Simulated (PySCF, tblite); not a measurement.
# C4H12SeSi3: geometry, infrared bands and NMR shifts

Wanted: the infrared bands and NMR shifts of C4H12SeSi3 (`C#C[SiH2][Si@@H]([SeH])CC[SiH3]`), by calculation.

Programs: tblite 0.8.0 and PySCF 2.14.0, with density-fitted response routines of our own. Each step states its level of theory. These are calculated values for one molecule in the gas phase, unless marked as measured. Atoms are numbered from 0 throughout.

### Step 1. The starting structure

20 atoms, charge 0, multiplicity 1; geometry from: force field or distance geometry start.

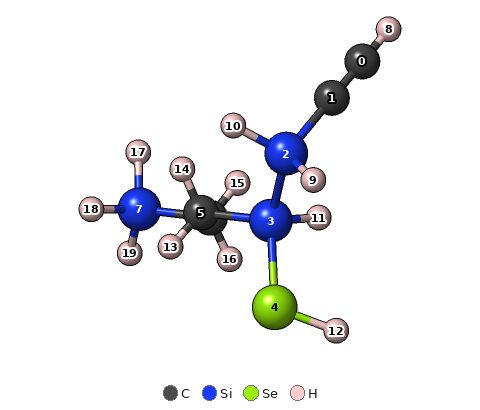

The starting geometry (carbon dark grey, silicon blue, selenium green, hydrogen pink), atoms numbered.

### Step 2. Optimising the geometry with GFN2-xTB

Job settings and geometry (Å):

```
{"job": {"kind": "relax", "xc": "GFN2-xTB", "basis": "xTB"}, "charge": 0, "multiplicity": 1}
C      3.195900     2.236100    -1.725400
C      2.880600     1.649400    -0.718400
Si     2.434700     0.749200     0.827800
Si     0.890700    -0.767500     0.290600
Se     1.349100    -2.657000     1.471000
C     -0.847300    -0.216100     0.641000
C     -1.730300    -0.492700    -0.566500
Si    -3.452500     0.081600    -0.177900
H      3.464000     2.759300    -2.603300
H      3.565600     0.069700     1.407700
H      1.938600     1.741700     1.781600
H      1.058600    -1.073100    -1.137000
H      2.325800    -3.566000     0.711700
H     -1.286100    -0.759400     1.492300
H     -0.893700     0.889600     0.803600
H     -1.371600     0.084400    -1.411800
H     -1.732500    -1.565300    -0.829600
H     -3.719700     1.312400    -0.958900
H     -3.617400     0.453600     1.233400
H     -4.457500    -0.919300    -0.534900
```

On the command line:

```bash
$ OMP_NUM_THREADS=1 python probes_run.py task.json out
```

The driver reads the jobs from task.json and runs them one after another.

The log of the run:

```text
step      E/eV     max force
  0    -624.47222    1.672
  1    -624.60607    1.110
  2    -624.64538    3.872
  3    -624.75101    0.851
  4    -624.78257    0.577
  5    -624.82738    0.354
  6    -624.84942    0.432
  7    -624.87006    0.330
  8    -624.89145    0.321
  9    -624.91681    0.361
 10    -624.93960    0.418
 11    -624.95412    0.320
 12    -624.96048    0.144
 13    -624.96359    0.117
 14    -624.96632    0.113
 15    -624.96892    0.126
 16    -624.97099    0.104
 17    -624.97249    0.113
 18    -624.97370    0.089
 19    -624.97470    0.074
 20    -624.97543    0.063
 21    -624.97599    0.056
 22    -624.97650    0.055
 23    -624.97700    0.063
 24    -624.97745    0.051
 25    -624.97788    0.053
 26    -624.97834    0.047
 27    -624.97888    0.067
 28    -624.97941    0.061
 29    -624.97984    0.045
 30    -624.98020    0.043
 31    -624.98061    0.065
 32    -624.98115    0.085
 33    -624.98177    0.074
 34    -624.98241    0.064
 35    -624.98306    0.065
 36    -624.98377    0.083
 37    -624.98464    0.102
 38    -624.98557    0.075
 39    -624.98638    0.064
 40    -624.98708    0.066
 41    -624.98794    0.111
 42    -624.98926    0.157
 43    -624.99101    0.167
 44    -624.99191    0.207
 45    -624.99310    0.113
 46    -624.99436    0.080
 47    -624.99521    0.076
 48    -624.99655    0.104
 49    -624.99796    0.111
 50    -624.99992    0.117
 51    -625.00177    0.109
 52    -625.00216    0.219
 53    -625.00477    0.114
 54    -625.00648    0.112
 55    -625.00988    0.440
 56    -625.01547    0.160
 57    -625.01823    0.129
 58    -625.01518    0.490
 59    -625.02311    0.104
 60    -625.02535    0.096
 61    -625.03025    0.184
 62    -625.03274    0.096
 63    -625.03396    0.098
 64    -625.03747    0.100
 65    -625.03863    0.090
 66    -625.03973    0.073
 67    -625.04062    0.059
 68    -625.04143    0.052
 69    -625.04202    0.053
 70    -625.04256    0.062
 71    -625.04319    0.077
 72    -625.04406    0.079
 73    -625.04514    0.098
 74    -625.04626    0.097
 75    -625.04712    0.078
 76    -625.04769    0.050
 77    -625.04812    0.052
 78    -625.04871    0.080
 79    -625.04940    0.079
 80    -625.05020    0.091
 81    -625.05101    0.073
 82    -625.05187    0.085
 83    -625.05271    0.081
 84    -625.05344    0.058
 85    -625.05407    0.057
 86    -625.05475    0.063
 87    -625.05572    0.108
 88    -625.05726    0.144
 89    -625.05918    0.123
 90    -625.06097    0.056
 91    -625.06228    0.071
 92    -625.06327    0.073
 93    -625.06456    0.092
 94    -625.06579    0.072
 95    -625.06697    0.093
 96    -625.06720    0.065
 97    -625.06829    0.052
 98    -625.06886    0.062
 99    -625.06950    0.061
100    -625.06983    0.052
101    -625.07036    0.044
102    -625.07079    0.052
103    -625.07117    0.058
104    -625.07145    0.039
105    -625.07168    0.094
106    -625.07185    0.120
107    -625.07212    0.036
108    -625.07249    0.061
109    -625.07267    0.053
110    -625.07288    0.027
111    -625.07303    0.024
112    -625.07317    0.035
113    -625.07330    0.029
114    -625.07348    0.031
115    -625.07371    0.033
116    -625.07397    0.049
117    -625.07429    0.051
118    -625.07455    0.033
119    -625.07479    0.031
120    -625.07502    0.037
121    -625.07530    0.045
122    -625.07565    0.049
123    -625.07599    0.039
124    -625.07629    0.048
125    -625.07656    0.043
126    -625.07684    0.052
127    -625.07715    0.046
128    -625.07748    0.042
129    -625.07784    0.053
130    -625.07827    0.070
131    -625.07892    0.093
132    -625.07997    0.090
133    -625.08093    0.085
134    -625.08129    0.082
135    -625.08173    0.054
136    -625.08208    0.045
137    -625.08288    0.061
138    -625.08359    0.076
139    -625.08456    0.061
140    -625.08524    0.066
141    -625.08577    0.089
142    -625.08651    0.067
143    -625.08719    0.038
144    -625.08772    0.050
145    -625.08827    0.058
146    -625.08886    0.055
147    -625.08940    0.047
148    -625.08999    0.043
149    -625.09060    0.049
150    -625.09093    0.038
151    -625.09122    0.042
152    -625.09150    0.028
153    -625.09169    0.025
154    -625.09185    0.024
155    -625.09199    0.024
156    -625.09218    0.029
157    -625.09240    0.034
158    -625.09262    0.030
159    -625.09280    0.027
160    -625.09295    0.025
161    -625.09311    0.024
162    -625.09333    0.028
163    -625.09357    0.032
164    -625.09379    0.034
165    -625.09403    0.036
166    -625.09434    0.037
167    -625.09467    0.039
168    -625.09489    0.031
169    -625.09492    0.046
170    -625.09511    0.023
171    -625.09518    0.016
172    -625.09526    0.015
173    -625.09534    0.019
174    -625.09543    0.021
175    -625.09553    0.024
176    -625.09565    0.027
177    -625.09576    0.025
178    -625.09587    0.025
179    -625.09595    0.021
180    -625.09603    0.022
181    -625.09612    0.021
182    -625.09624    0.028
183    -625.09640    0.034
184    -625.09658    0.031
185    -625.09675    0.025
186    -625.09688    0.023
187    -625.09700    0.022
188    -625.09709    0.020
189    -625.09718    0.017
190    -625.09726    0.021
191    -625.09734    0.018
192    -625.09741    0.021
193    -625.09748    0.021
194    -625.09752    0.010
195    -625.09755    0.013
196    -625.09757    0.009
```

Relaxation path: (not every step is listed)

```tsv
step	energy from step 0 (eV)	largest force (eV/Å)
0	0.0000	1.6716
1	-0.1339	1.1102
2	-0.1732	3.8718
3	-0.2788	0.8506
4	-0.3103	0.5765
5	-0.3552	0.3541
6	-0.3772	0.4317
7	-0.3978	0.3295
8	-0.4192	0.3208
26	-0.5061	0.0468
44	-0.5197	0.2071
62	-0.5605	0.0964
80	-0.5780	0.0912
98	-0.5966	0.0616
116	-0.6018	0.0493
134	-0.6091	0.0819
152	-0.6193	0.0275
170	-0.6229	0.0231
188	-0.6249	0.0203
191	-0.6251	0.0182
192	-0.6252	0.0208
193	-0.6253	0.0210
194	-0.6253	0.0103
195	-0.6253	0.0126
196	-0.6254	0.0091
```

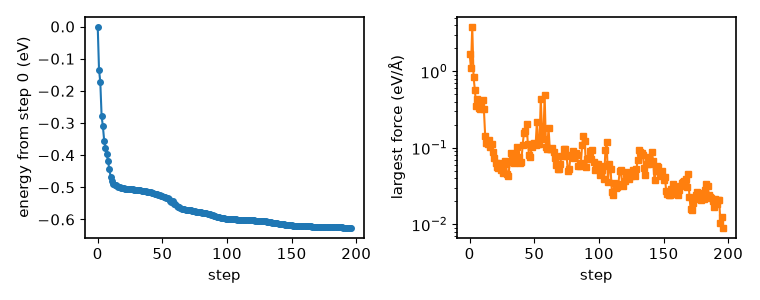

Energy and largest force along the relaxation.

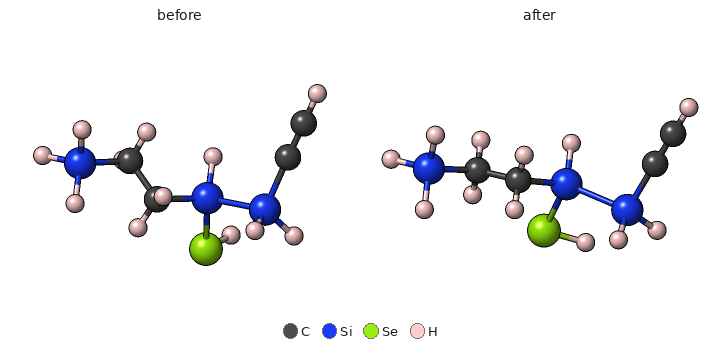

Before and after, at one scale.

Distances of close pairs at the start and the end, largest changes first:

```tsv
bond	before (Å)	after (Å)	change (Å)
Se4–H12	1.535	1.432	-0.103
Si2–Si3	2.230	2.331	+0.101
Si3–Se4	2.275	2.329	+0.055
Si3–C5	1.857	1.909	+0.053
C6–Si7	1.857	1.903	+0.046
Si2–H9	1.441	1.470	+0.028
C5–H14	1.119	1.091	-0.027
Si7–H17	1.482	1.465	-0.017
```

The next job starts from the end point, and lists it.

### Step 3. Harmonic vibrations with GFN2-xTB

Job settings and geometry (Å):

```
{"job": {"kind": "ir", "xc": "GFN2-xTB", "basis": "xTB"}, "charge": 0, "multiplicity": 1}
C      3.547336     2.564716    -1.336856
C      3.194239     1.783104    -0.493851
Si     2.651369     0.575707     0.793612
Si     0.915297    -0.675852    -0.130352
Se     0.724522    -2.735547     0.940496
C     -0.808839     0.111450     0.099336
C     -1.941123    -0.832189    -0.297153
Si    -3.665578    -0.083796    -0.001434
H      3.856214     3.250802    -2.073048
H      3.822784    -0.239307     1.144473
H      2.257384     1.353294     1.975533
H      1.070973    -1.033580    -1.551441
H      2.130442    -2.929520     1.129765
H     -0.938079     0.409075     1.142577
H     -0.865774     1.024951    -0.494717
H     -1.829966    -1.110697    -1.347529
H     -1.847428    -1.760264     0.277192
H     -3.784277     1.141301    -0.796802
H     -3.804566     0.244139     1.418909
H     -4.690080    -1.047107    -0.401748
```

The log of the run:

```text
mode    cm-1     km/mol
  1       4.2      0.22
  2      42.2      0.51
  3      48.8      0.21
  4      62.6      0.74
  5      68.9      1.70
  6      95.0      1.17
  7     125.5      0.92
  8     143.1     16.90
  9     156.7      0.55
 10     191.1      2.36
 11     207.9      1.82
 12     227.8      3.60
 13     257.6     13.76
 14     322.9     60.88
 15     399.0     33.82
 16     455.8      8.49
 17     511.1     34.65
 18     531.4     30.38
 19     547.7     57.28
 20     565.1    171.83
 21     605.8    335.31
 22     618.3    209.50
 23     650.4      3.63
 24     677.8     26.73
 25     685.9     32.85
 26     700.8     88.87
 27     714.4    219.68
 28     743.1     68.83
 29     759.8     18.43
 30     777.0    121.74
 31     783.7    416.40
 32     789.6    144.19
 33     795.1    385.26
 34     829.4      6.63
 35    1060.7      8.77
 36    1071.5     46.22
 37    1195.6     52.30
 38    1265.8      0.99
 39    1307.8      2.26
 40    1473.7      0.56
 41    1473.9      1.77
 42    2104.4    354.47
 43    2152.5    186.41
 44    2195.5    382.59
 45    2203.6     57.20
 46    2209.9    175.16
 47    2250.8    317.74
 48    2261.8    247.94
 49    2279.0    318.55
 50    2923.1     41.39
 51    2951.9     42.59
 52    2965.9     37.57
 53    2972.8     19.66
 54    3350.7      0.46
```

The strongest bands and the atoms that carry them (share of the mass-weighted mode):

```tsv
cm⁻¹	km/mol	atoms
606	335.3	H11 35 %, H12 29 %, H9 13 %
784	416.4	H9 37 %, H10 36 %
795	385.3	H17 21 %, H18 20 %, Si7 17 %, H19 16 %
2104	354.5	H12 98 %
2196	382.6	H9 78 %, H10 16 %
2251	317.7	H17 94 %
2262	247.9	H18 94 %
2279	318.6	H19 97 %
```

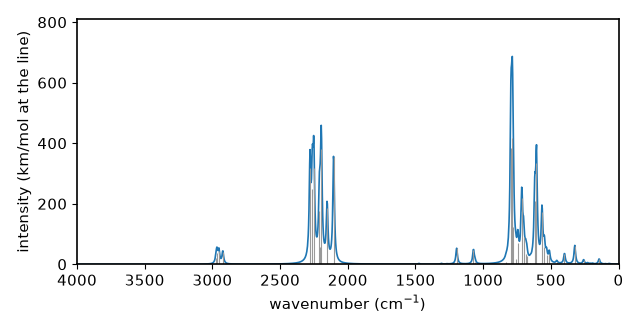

The infrared spectrum from these modes, unscaled. Lines are broadened to a width of 14 cm⁻¹ (Lorentzian).

### Step 4. NMR shieldings: PBE0/pcSseg-1

Settings changed since step 3:

```diff
@@ -1,2 +1,2 @@
-{"job": {"kind": "ir", "xc": "GFN2-xTB", "basis": "xTB"}, "charge": 0, "multiplicity": 1}
+{"job": {"kind": "nmr", "xc": "PBE0", "basis": "pcSseg-1"}, "charge": 0, "multiplicity": 1}
 C      3.547336     2.564716    -1.336856
```

With the program's defaults for keys left out, this is: GIAO PBE0/pcSseg-1 NMR shielding, non-relativistic, gas phase.

The log of the run:

```text
coarse grid: 76952 points
cycle   1  E = -3428.4130075144  dE = -5.637e-01  |g| = 7.975e-01  |ddm| = 4.176e+00
cycle   2  E = -3428.3958022900  dE =  1.721e-02  |g| = 6.309e-01  |ddm| = 1.134e+00
cycle   3  E = -3428.4760286274  dE = -8.023e-02  |g| = 1.818e-01  |ddm| = 7.504e-01
cycle   4  E = -3428.4842773438  dE = -8.249e-03  |g| = 5.478e-02  |ddm| = 1.959e-01
cycle   5  E = -3428.4847586308  dE = -4.813e-04  |g| = 2.950e-02  |ddm| = 5.895e-02
cycle   6  E = -3428.4849793094  dE = -2.207e-04  |g| = 4.717e-03  |ddm| = 2.239e-02
cycle   7  E = -3428.4849849270  dE = -5.618e-06  |g| = 1.153e-03  |ddm| = 6.163e-03
final grid: 158152 points
cycle   8  E = -3428.4849834124  dE =  9.052e-08  |g| = 1.358e-03  |ddm| = 4.004e-03
cycle   9  E = -3428.4849829827  dE =  4.297e-07  |g| = 1.848e-03  |ddm| = 3.733e-03
cycle  10  E = -3428.4849838984  dE = -9.158e-07  |g| = 4.171e-04  |ddm| = 2.027e-03
cycle  11  E = -3428.4849839441  dE = -4.569e-08  |g| = 4.158e-05  |ddm| = 3.293e-04
cycle  12  E = -3428.4849839446  dE = -4.966e-10  |g| = 1.044e-05  |ddm| = 6.669e-05
converged SCF energy = -3428.4849839446

GIAO shielding tensors (ppm)
atom      isotropic    diamagn.    paramagn.     s11        s22        s33       span
  0 C       79.675     260.659    -180.984     -4.598     -3.034    246.657    251.255
  1 C      104.012     259.143    -155.132      8.795     12.224    291.016    282.221
  2 Si     444.975     879.972    -434.997    426.168    444.821    463.937     37.769
  3 Si     366.129     880.910    -514.781    327.158    381.957    389.273     62.115
  4 Se    2261.599    3002.485    -740.886   2054.799   2108.105   2621.893    567.094
  5 C      173.216     256.958     -83.742    168.206    169.827    181.615     13.409
  6 C      179.294     251.469     -72.175    171.313    175.811    190.757     19.444
  7 Si     415.224     878.960    -463.736    385.260    392.127    468.285     83.026
  8 H       29.718      33.152      -3.434     24.471     24.753     39.930     15.459
  9 H       27.462      27.535      -0.074     23.019     27.137     32.229      9.211
 10 H       27.385      28.528      -1.143     24.025     26.256     31.875      7.850
 11 H       26.322      30.682      -4.360     22.620     24.491     31.855      9.234
 12 H       31.982      30.935       1.047     21.330     26.527     48.089     26.760
 13 H       30.891      35.238      -4.347     25.731     30.932     36.009     10.278
 14 H       30.552      35.677      -5.125     24.371     30.663     36.622     12.250
 15 H       30.928      31.709      -0.781     25.626     30.295     36.863     11.237
 16 H       30.815      31.886      -1.071     22.879     32.637     36.929     14.050
 17 H       27.876      28.630      -0.754     24.324     26.254     33.049      8.725
 18 H       27.921      28.531      -0.610     24.390     26.590     32.785      8.395
 19 H       27.659      27.711      -0.052     23.838     25.275     33.863     10.025
```

Wall time 1.9 min (1 thread of Arm Neoverse N1, shared host); peak memory 1.2 GiB.

The references, computed at this level on geometries of the same kind, shield at (ppm): ¹H TMS 31.72, ¹³C TMS 186.9, ²⁹Si TMS 349.2, ⁷⁷Se Me2Se 1758. Their shielding less the atom's gives the shift. The references are single molecules in the gas phase. Atoms listed in one row are averaged.

```tsv
atoms	environment	σ (ppm)	δ (ppm)
C0	terminal alkyne carbon	79.7	107.2
C1	alkyne carbon	104.0	82.9
C5	sp3 CH2 bonded to Si	173.2	13.7
C6	sp3 CH2 bonded to Si	179.3	7.6
H11	hydrogen on a silicon bonded to C, Se, Si	26.32	5.39
H10	hydrogen on a silicon bonded to C, Si	27.39	4.33
H9	hydrogen on a silicon bonded to C, Si	27.46	4.26
H17, H18, H19	hydrogen on a silicon bonded to C	27.82	3.90
H8	hydrogen on a terminal alkyne carbon	29.72	2.00
H14	hydrogen on an sp3 CH2 bonded to Si	30.55	1.16
H16	hydrogen on an sp3 CH2 bonded to Si	30.82	0.90
H13	hydrogen on an sp3 CH2 bonded to Si	30.89	0.83
H15	hydrogen on an sp3 CH2 bonded to Si	30.93	0.79
H12	hydrogen on a selenium bonded to Si	31.98	-0.27
Si3	silicon bonded to C, Se, Si, H	366.1	-17.0
Si7	silicon bonded to C, 3 H	415.2	-66.1
Si2	silicon bonded to C, Si, 2 H	445.0	-95.8
Se4	selenium bonded to Si, H	2262	-503
```

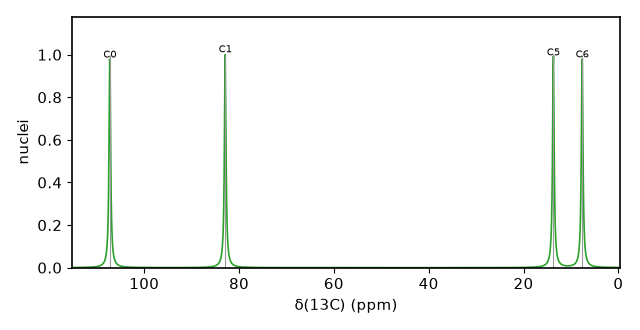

¹³C lines at the computed shifts, without couplings. Lines are broadened to a width of 0.40 ppm (Lorentzian).

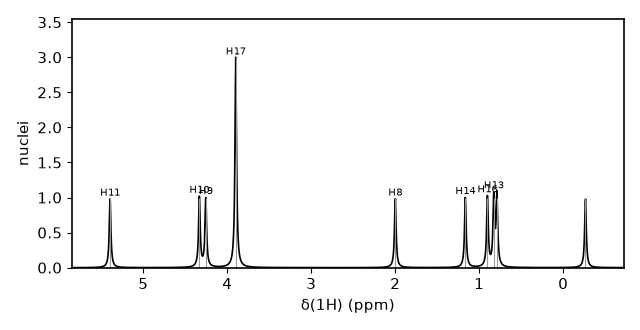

¹H lines at the computed shifts, without couplings. Lines are broadened to a width of 0.02 ppm (Lorentzian).

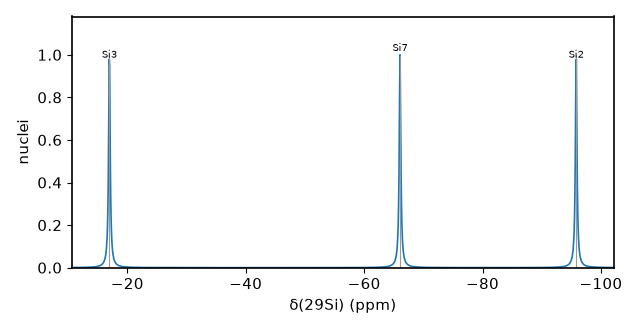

²⁹Si lines at the computed shifts, without couplings. Lines are broadened to a width of 0.32 ppm (Lorentzian).

The run also stored atomic charges by several schemes (e):

```tsv
atoms	Mulliken	IAO	Hirshfeld	ESP fit
C0	-0.19	-0.19	-0.09	-0.39
C1	-0.18	-0.32	-0.16	-0.06
Si2	0.43	0.48	0.27	0.25
Si3	0.49	0.50	0.24	-0.01
Se4	-0.44	-0.25	-0.11	-0.36
C5	-0.54	-0.51	-0.15	0.10
C6	-0.55	-0.52	-0.15	-0.41
Si7	0.51	0.61	0.32	0.34
```

Hirshfeld charges:

C0 -0.09; C1 -0.16; Si2 0.27; Si3 0.24; Se4 -0.11; C5 -0.15; C6 -0.15; Si7 0.32; H8 0.10; H9 -0.07; H10 -0.06; H11 -0.08; H12 0.02; H13 0.04; H14 0.04; H15 0.04; H16 0.03; H17 -0.08; H18 -0.08; H19 -0.08

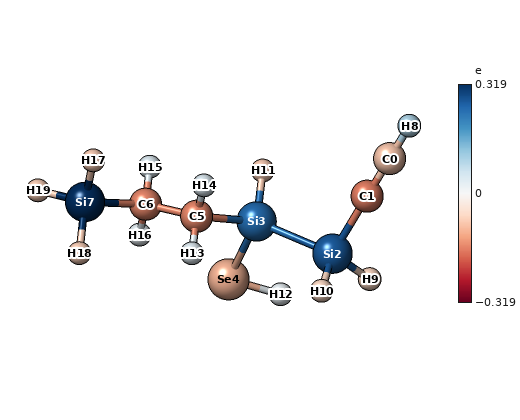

Hirshfeld charges, as colours on the atoms.

Mayer bond orders: C0–C1 2.55, C1–Si2 0.91, Si2–Si3 0.88, Si3–Se4 0.92, Si3–C5 0.90, C5–C6 1.03, C6–Si7 0.92.

### Step 5. Outcome

| quantity | value |
| --- | --- |
| strongest single infrared mode (GFN2-xTB) | 784 cm⁻¹, 416 km/mol |
| zero-point energy (GFN2-xTB) | 81.2 kcal/mol |
| ¹³C shifts against TMS (PBE0/pcSseg-1) | 107.2, 82.9, 13.7, 7.6 ppm |
| ¹H shifts against TMS (PBE0/pcSseg-1, means over atoms taken as alike) | 5.39, 4.33, 4.26, 3.90, 2.00, 1.16, 0.90, 0.83, 0.79, -0.27 ppm |
| ²⁹Si shifts against TMS (PBE0/pcSseg-1) | -17.0, -66.1, -95.8 ppm |
| ⁷⁷Se shifts against Me2Se (PBE0/pcSseg-1) | -503 ppm |

What this shows: The optimisation took 196 steps and gained 0.625 eV; among the close pairs (by a distance rule), Se4–H12 changed most, from 1.535 to 1.432 Å. No mode is imaginary among the 54: a minimum at this level. The strongest single mode, at 784 cm⁻¹, moves mainly H9 and H10. Unscaled tight-binding wavenumbers are off by several per cent, some by more. Its intensities can rank the bands wrongly. At PBE0/pcSseg-1: Shielding is most anisotropic at Se4 (span 567 ppm, paramagnetic term -741 ppm). Spin-orbit coupling is left out, which matters for shieldings and couplings at and beside the heavy atoms.
